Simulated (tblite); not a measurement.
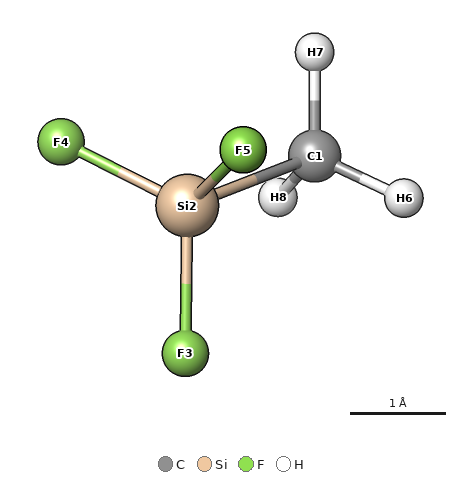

*The structure (ball-and-stick view, seen at a tilt; atoms are numbered from 1 in the order of the input).*

Bond lengths as drawn: C–H 1.09 Å, C–Si 2.02 Å and F–Si 1.56 Å.

**CH3F3Si (charge +1): frequency calculation**

The run: frequency calculation of CH3F3Si, charge +1, multiplicity 2. Method and program: GFN2-xTB harmonic vibrations, gas phase (tblite 0.8.0).

The program's output
```
mode    cm-1     km/mol
  1      91.7      0.00
  2     120.4      4.29
  3     121.9      4.32
  4     198.1     31.76
  5     198.5     31.64
  6     255.1    129.16
  7     471.4     17.83
  8     565.7     13.25
  9     568.1     13.53
 10     822.3     29.12
 11    1056.0    187.99
 12    1056.3    188.01
 13    1167.1      2.36
 14    1258.0     40.59
 15    1259.8     40.11
 16    2922.0    155.60
 17    2974.0     38.90
 18    2974.9     38.83
ZPE 108.150  H(298)-E 129.955  G(298)-E 26.999 kJ/mol  S 345.32 J/(mol K)
```

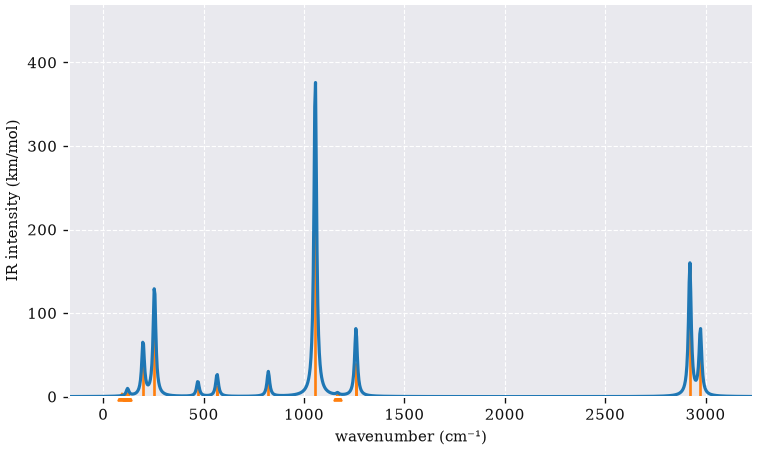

*Harmonic infrared spectrum, unscaled: sticks (degenerate modes added up, dark ones marked on the axis) with a Lorentzian envelope of 16 cm⁻¹ full width, scaled to the tallest stick.*

18 modes from 92 to 2975 cm⁻¹, none imaginary. The strongest line is at 1056 cm⁻¹ (376 km/mol).

This output came from the following input.

Input file
```
{"job": {"kind": "ir", "xc": "GFN2-xTB", "basis": "xTB"}, "charge": 1, "multiplicity": 2}
C      1.051202    -0.055564    -0.075145
Si    -0.961071     0.062809     0.045639
F     -1.462905    -0.926605    -1.046436
F     -1.280999     1.556912    -0.251272
F     -1.281875    -0.377255     1.503942
H      1.277076    -1.096768     0.166203
H      1.416767     0.658981     0.665721
H      1.285420     0.219453    -1.105995
```

The first line tells a small driver script what to run in tblite; the rest is the geometry in Å.

Command:
```bash
OMP_NUM_THREADS=1 python <driver script> task.json out
```

Results in brief

| quantity | value |
| --- | --- |
| outcome | converged |
| total energy | −522.1694 eV |
| zero-point energy | 25.8480 kcal/mol |
| hardware | 1 CPU thread, shared host |
| peak memory | 0.38 GiB |

Run time: the GFN2-xTB harmonic vibrations run behind this (8 atoms in its input) took 0.26 s (wall time) on one thread of Arm Neoverse N1. The machine was shared with other jobs.
